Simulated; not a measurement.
## Ir(111) with 4 layers of random Ir-Os, 2x2: scattering by chemical disorder

Aim: the residual resistivity of a random alloy, from Ir(111) with 4 layers of random Ir-Os, 2x2 and longer regions.

Program: an electronic-structure code. Level of theory: plane-wave DFT, PBE, PAW files; ballistic transport by layer matching (Landauer), zero bias; PAW set soft_1. Results are calculated unless marked as measured.

**1. The structure**

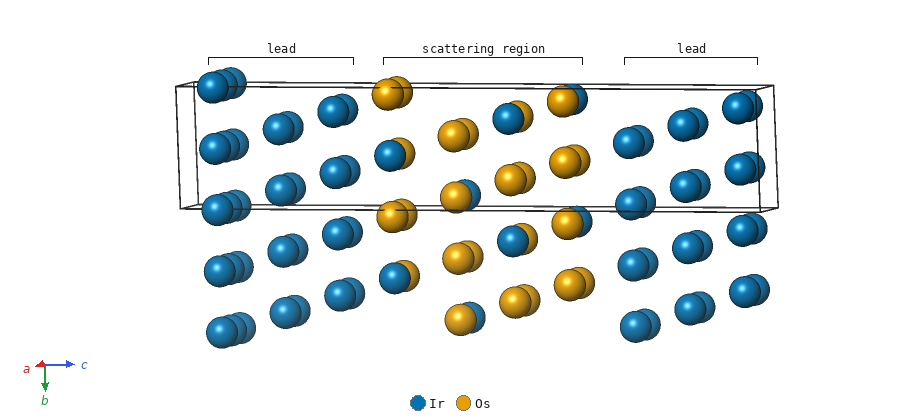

The starting structure, seen from the side, with the c axis across the page (iridium blue, osmium orange). 1×2×1 cells are drawn. Some periodic images of atoms are drawn too.

The cell holds 40 atoms: 28 Ir and 12 Os. Cell: a = 5.430 Å, b = 5.430 Å, c = 22.222 Å, α = 93.5°, β = 86.5°, γ = 120.0°. It derives from Ir. Regions: lead, 24 atoms (24 Ir); scattering region, 16 atoms (12 Os and 4 Ir). The structure is stacked along c, and the current runs across the ab planes.

**2. With 4 alloy layers**

In 4 layers a share of 0.75 of the sites is given to Os at random. The layers about the cell's end stay perfect and serve as the lead. Disorder leaves little or no symmetry, which makes such runs dear. Energies from -0.05 to 0.05 eV in steps of 0.05 eV are too few for the program's thermal sum, so it prints no conductance; for a metal the transmission near the Fermi level serves, at a fraction of the cost.

input.yaml

```yaml
crystal:
  lattice:
    - [5.4297315514, 0.0, 0.0]
    - [-2.7148657757, 4.7022854592, 0.0]
    - [1.3574328878, -0.7837142432, 22.1667862353]
  atoms:
    - { symbol: Ir, position: [0.9916666667, 0.0083333333, 0.05] }
    - { symbol: Ir, position: [0.9916666667, 0.5083333333, 0.05] }
    - { symbol: Ir, position: [0.4916666667, 0.0083333333, 0.05] }
    - { symbol: Ir, position: [0.4916666667, 0.5083333333, 0.05] }
    - { symbol: Ir, position: [0.1416666667, 0.3583333333, 0.15] }
    - { symbol: Ir, position: [0.1416666667, 0.8583333333, 0.15] }
    - { symbol: Ir, position: [0.6416666667, 0.3583333333, 0.15] }
    - { symbol: Ir, position: [0.6416666667, 0.8583333333, 0.15] }
    - { symbol: Ir, position: [0.2916666667, 0.2083333333, 0.25] }
    - { symbol: Ir, position: [0.2916666667, 0.7083333333, 0.25] }
    - { symbol: Ir, position: [0.7916666667, 0.2083333333, 0.25] }
    - { symbol: Ir, position: [0.7916666667, 0.7083333333, 0.25] }
    - { symbol: Os, position: [0.9416666667, 0.0583333333, 0.35] }
    - { symbol: Ir, position: [0.9416666667, 0.5583333333, 0.35] }
    - { symbol: Os, position: [0.4416666667, 0.0583333333, 0.35] }
    - { symbol: Os, position: [0.4416666667, 0.5583333333, 0.35] }
    - { symbol: Os, position: [0.0916666667, 0.4083333333, 0.45] }
    - { symbol: Ir, position: [0.0916666667, 0.9083333333, 0.45] }
    - { symbol: Os, position: [0.5916666667, 0.4083333333, 0.45] }
    - { symbol: Os, position: [0.5916666667, 0.9083333333, 0.45] }
    - { symbol: Os, position: [0.2416666667, 0.2583333333, 0.55] }
    - { symbol: Os, position: [0.2416666667, 0.7583333333, 0.55] }
    - { symbol: Ir, position: [0.7416666667, 0.2583333333, 0.55] }
    - { symbol: Os, position: [0.7416666667, 0.7583333333, 0.55] }
    - { symbol: Os, position: [0.8916666667, 0.1083333333, 0.65] }
    - { symbol: Os, position: [0.8916666667, 0.6083333333, 0.65] }
    - { symbol: Ir, position: [0.3916666667, 0.1083333333, 0.65] }
    - { symbol: Os, position: [0.3916666667, 0.6083333333, 0.65] }
    - { symbol: Ir, position: [0.0416666667, 0.4583333333, 0.75] }
    - { symbol: Ir, position: [0.0416666667, 0.9583333333, 0.75] }
    - { symbol: Ir, position: [0.5416666667, 0.4583333333, 0.75] }
    - { symbol: Ir, position: [0.5416666667, 0.9583333333, 0.75] }
    - { symbol: Ir, position: [0.1916666667, 0.3083333333, 0.85] }
    - { symbol: Ir, position: [0.1916666667, 0.8083333333, 0.85] }
    - { symbol: Ir, position: [0.6916666667, 0.3083333333, 0.85] }
    - { symbol: Ir, position: [0.6916666667, 0.8083333333, 0.85] }
    - { symbol: Ir, position: [0.8416666667, 0.1583333333, 0.95] }
    - { symbol: Ir, position: [0.8416666667, 0.6583333333, 0.95] }
    - { symbol: Ir, position: [0.3416666667, 0.1583333333, 0.95] }
    - { symbol: Ir, position: [0.3416666667, 0.6583333333, 0.95] }
kpoints:
  mp_grid: { grid: [5, 5, 1] }
hamiltonian:
  xc: pbe
  pseudopotentials: { kind: paw, paw: { folder: soft_1 } }
scf:
  occupations: { method: fermi_dirac, width: 0.1 }
output:
  transmission:
    leads: [[0, 4]]
    kmesh: [10, 10]
    e_range: [-0.05, 0.05]
    de: 0.05
  write_potential: true
  write_density: true
  volumetric_format: npy
```

The run is started by

```bash
> dft run input.yaml --threads 8 --pin off --max-ram 15360MiB --backend cpu --events-out ev --progress --plain --runs-dir out
```

Numbers of over 12 decimals in the logs are rounded to 6 here.

Output:

```text
Engine: dft, x86_64-unknown-linux-gnu
Pseudopotentials: kind: paw
Pseudopotential: Ir, paw, valence charge 17, recommended cutoff 420 eV (normal), soft_1/Ir.paw
Pseudopotential: Os, paw, valence charge 16, recommended cutoff 420 eV (normal), soft_1/Os.paw
Functional definition: PBE
  parameter kappa = 0.804
  parameter beta = 0.066725
  exchange = pbe_x(kappa = kappa, mu = beta*pi^2/3)
  correlation = pbe_c(beta = beta)
Crystal: 40 atoms, lattice volume = 565.966 Å³
Basis set: ecut = 420 eV, 11009 PW (Γ)
Bands: 401, of which v1, the nominal top of the filled ones, is band 334 counted from 1 (333 counted from 0)
Symmetry: 2 space group operations
Space group: C2 (ITA 5), of the structure as read, at distance tolerance 8.3e-5 Å
k-points: 9 of 25 (time reversal used)
Non-local potential: Ir, projectors of the file, l = 0: 3, l = 1: 2, l = 2: 2, l = 3: 1
Non-local potential: Os, projectors of the file, l = 0: 3, l = 1: 2, l = 2: 2, l = 3: 1
PAW form: soft (Blöchl's): semilocal exchange-correlation on the pseudo side does not see the compensation charge
PAW one-centre angular grid: Ir, 590 points (default); XC on 64 Gauss nodes
PAW one-centre angular grid: Os, 590 points (default); XC on 64 Gauss nodes
Initial density: superposition of atomic densities (chi_scale 0.1, normalization cell)
Initial wavefunctions: pseudopotential atomic-orbital guess
Functional: x = pbe(κ = 0.804, μ = 0.219515), c = pbe(β = 0.066725)
SCF iter   1: F=—  HF=-470866.191185 eV  |F-HF|=—  |Δ(HF+E_count)|=         —  Δρ=5.39e-2  dr2=7.16e1  ethr=3.10e-3  ⟨swp⟩=5.0  Hψ=11505  notcnv=0  defer=28
preconditioner: auto → Kerker (q_TF=auto, 2.805 Å⁻¹)  [metal: Δε(μ)=0.034 eV  Ē_g=6.719 eV  σ=0.100 eV  W_gap=0.08  n_scr=228 (ndim 8)  ℏωp=29.1 eV  f_vac=0.000  D(μ)=27.60/eV (n_scr^D=270)]
SCF iter   2: F=—  HF=-470862.992821 eV  |F-HF|=—  |Δ(HF+E_count)|=    3.20e0  Δρ=2.99e-2  dr2=3.31e1  ethr=3.10e-3  ⟨swp⟩=2.0  Hψ=4444  notcnv=0  defer=159
SCF iter   3: F=—  HF=-470861.742173 eV  |F-HF|=—  |Δ(HF+E_count)|=    1.25e0  Δρ=4.41e-3  dr2=1.23e0  ethr=3.10e-3  ⟨swp⟩=2.6  Hψ=4673  notcnv=0  defer=159
SCF iter   4: F=—  HF=-470861.705715 eV  |F-HF|=—  |Δ(HF+E_count)|=   3.65e-2  Δρ=1.13e-3  dr2=3.14e-1  ethr=1.84e-4  ⟨swp⟩=1.1  Hψ=4087  notcnv=0  defer=154
SCF iter   5: F=—  HF=-470861.703321 eV  |F-HF|=—  |Δ(HF+E_count)|=   2.39e-3  Δρ=5.96e-4  dr2=6.24e-3  ethr=4.71e-5  ⟨swp⟩=1.0  Hψ=3529  notcnv=0  defer=154
SCF iter   6: F=—  HF=-470861.703208 eV  |F-HF|=—  |Δ(HF+E_count)|=   1.13e-4  Δρ=9.55e-5  dr2=2.98e-4  ethr=9.34e-7  ⟨swp⟩=1.0  Hψ=3453  notcnv=0  defer=154
SCF iter   7: F=—  HF=-470861.703186 eV  |F-HF|=—  |Δ(HF+E_count)|=   2.18e-5  Δρ=2.42e-5  dr2=2.51e-5  ethr=4.46e-8  ⟨swp⟩=1.1  Hψ=3454  notcnv=0  defer=154
SCF iter   8: F=—  HF=-470861.703966 eV  |F-HF|=—  |Δ(HF+E_count)|=   7.80e-4  Δρ=5.58e-6  dr2=9.93e-7  ethr=3.75e-9  ⟨swp⟩=1.8  Hψ=3601  notcnv=0  defer=154
SCF iter   9: F=-470861.703966 eV  HF=-470861.703966 eV  |F-HF|=8.00e-8  |Δ(HF+E_count)|=   6.02e-8  Δρ=1.21e-6  dr2=8.31e-8  ethr=1.50e-11  ⟨swp⟩=8.0  Hψ=10265  notcnv=0
SCF 1 converged in 9 iterations: F = -470861.703966 eV  dr2 = 8.31e-8
  greatest PAW one-centre occupation: 1.000 electrons in one spin orbital (limit 2), on the Ir atom at site 22 (counted from 0), in its partial waves of l = 0
transmission: 212 of 2080 steps passed
transmission: 420 of 2080 steps passed
[...]
transmission: 2080 of 2080 steps passed
SCF converged after 9 iterations
Free energy (F): -470861.703966 eV
Harris-Foulkes:  -470861.703966 eV  (|F-HF|=8.00e-8)
Internal energy: -470860.636997 eV  (E = F + TS)
E sigma→0 (E₀):  -470861.170481 eV
Entropy (-TS):   -1.066968 eV (-26.674 meV/atom)
Fermi energy:    25.740294 eV
--- Per-component energies (eV) ---
  E_band       = -3162.823223
  E_kinetic    = 21035.572137
  E_local      = -42529.417601  (includes V_loc(G=0)·N_el)
  E_nonlocal   = 7670.784387
  E_hartree    = 15832.743154
  E_xc         = -9263.144508
  E_vxc        = -10155.987375  (∫ρ·V_xc dr)
  E_paw        = -367990.012677  (= ΣΔE_a)
  E_vpaw       = -10849.263303  (= ΣTr[D̂ρ^β])
  E_aug_tail   = 0.014845  (compensation charges beyond the density's cutoff)
  E_ewald      = -95617.176735
  E_smearing   = -1.066968  (= −TS)
  E_closure    = 0.000000  (closes the sum)
  Σ components = -470861.703966   (vs F -470861.703966, Δ=0.00e0)
--- Band table (eV; the first three rows and the last of 9) ---
  k-point 0: bands = [... 330 lower, 26.5441, 26.5753, 26.6410, 26.6415, 26.6435, 26.6905, 26.6995, 26.7010, ... 63 higher]
  k-point 1: bands = [... 330 lower, 26.0375, 26.1108, 26.1340, 26.1721, 26.1921, 26.2489, 26.2646, 26.2764, ... 63 higher]
  k-point 2: bands = [... 330 lower, 25.1685, 25.2292, 25.3007, 25.3772, 25.4208, 25.4415, 25.5214, 25.5545, ... 63 higher]
  k-point 8: bands = [... 330 lower, 25.1616, 25.2982, 25.3393, 25.3638, 25.3865, 25.3983, 25.4714, 25.4787, ... 63 higher]
--- Transmission ---
  basis      : 223 plane waves across, 40 finite elements along
  points     : 52, standing for a mesh of 10 x 10
  energies   : 3 from -0.050000 to 0.050000 eV about the Fermi level, 0.050000 eV apart; the leads are filled to 0.000000 eV, and channels, transmission and decay are at 0.000000 eV
  crystal 0  : Ir4, at the sites [0, 4], period 2.2167 Å, over 13.30 Å; its Hamiltonian steps by up to 35.6 meV: too much for a lead, lay more layers or, if its atoms are ordered, name the step of that order
    offset         : up to 0.0000 Å between an atom of the period and one for which it stands
    channels       : 5.980000e0 a spin
    conductance    : none, the energies end too early or step too widely for 300 K: set another output.transmission.e_range or a lower de, or, where they end at an eighth of basis.ecutwfc, a higher one
  junction   : crystal 0 to crystal 0, 0.70 to 20.65 Å
    transmission   : 3.704416e0 a spin
    conductance    : none, the energies end too early or step too widely for 300 K: set another output.transmission.e_range or a lower de, or, where they end at an eighth of basis.ecutwfc, a higher one
```

Elapsed: 2.4 min, on 8 threads of Intel Xeon Platinum 8223CL at 3.00GHz (Skylake/Cascade Lake), shared host; peak memory 7.9 GiB; 15 min of CPU time.

Reading the cycles: dr2 is the Hartree energy of the density residual (eV), the measure of convergence; HF is the Harris–Foulkes estimate of the energy, which meets the free energy F at convergence.

This step gave:

```yaml
free_energy: -470861.7040 eV
energy_at_zero_smearing: -470861.1705 eV
fermi_energy: 25.74 eV
cell_area: 25.53 Å²
transmission_per_spin_nearest_the_fermi_level: 3.704
open_channels_per_spin_nearest_the_fermi_level: 5.98
step_of_the_lead_s_potential: 35.6 meV
```

Per spin. Table of transmission, zone mean by energy, zero at the Fermi level:

```
energy (eV)  transmission, zone mean
    -0.0500                     3.72
     0.0000                     3.70
     0.0500                     3.78
```

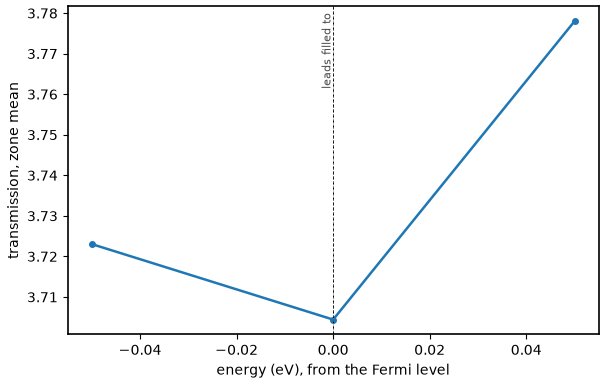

Transmission, zone mean against energy.

Per spin. Table of open channels, zone mean, lead by energy, zero at the Fermi level:

```
energy (eV)  open channels, zone mean, lead
    -0.0500                             5.9
     0.0000                            5.98
     0.0500                            6.26
```

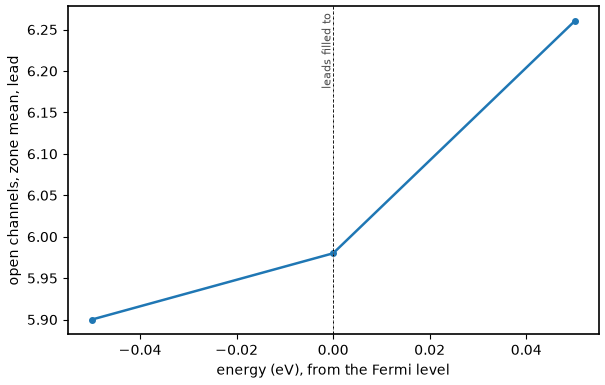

Open channels, zone mean, lead, plotted against energy.

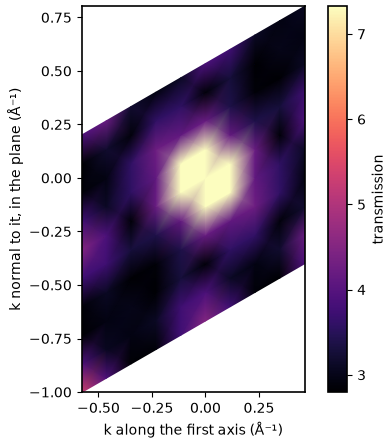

Transmission over k1 and k2. At 0.0000 eV from the Fermi level.

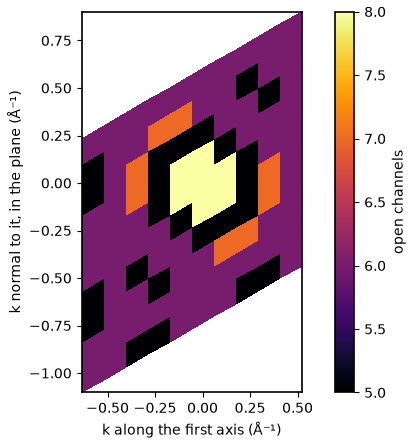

Open channels over k1 and k2. At 0.0000 eV from the Fermi level.

Over the solved energies the transmission per spin lies between 3.70 and 3.78, out of 6.05 channels of the lead on average (up to 6.26). The log calls the step of a lead's potential too much.

[end of part 1 of 2]

[Logs are printed without paths, hosts, clocks, repeated set-up lines and the standing remarks that a program may print on its own settings, such as how far it seeks lower states.]

[Hosts, paths, dates, database ids (printed as entryN), source tags and the programs' standing remarks are cut or masked in the printed files.]
